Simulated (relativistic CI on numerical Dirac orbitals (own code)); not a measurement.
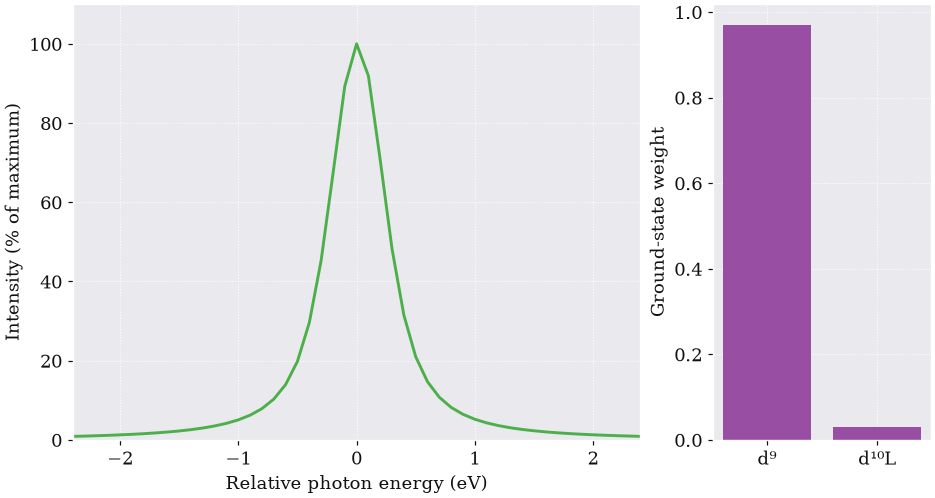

L₂,₃ X-ray absorption of nominal Cu²⁺ (d⁹) with Δ = 7, U_dd = 6.4, U_pd = 7.4, 10Dq = −0.35 (ligand 0), V(eg) = 0.78, V(t2g) = −1.32 eV, final-state hopping scaled by 1. Charge-transfer multiplet model of a cubic metal–ligand cluster, up to 1 ligand hole (L), atomic integrals computed for Dirac–Coulomb–Breit ions and scaled by 0.8, 20 K, Voigt broadening (Lorentzian 0.4 eV, Gaussian 0.3 eV). Energies are counted from the highest peak in the lower part of the range.

Describe the spectrum and the ground state.

The main maxima lie at 0.0 eV (100), heights in % of the largest. The ground state is 97 % d⁹ and 3 % d¹⁰L, with 9.03 d electrons and S = 0.50.
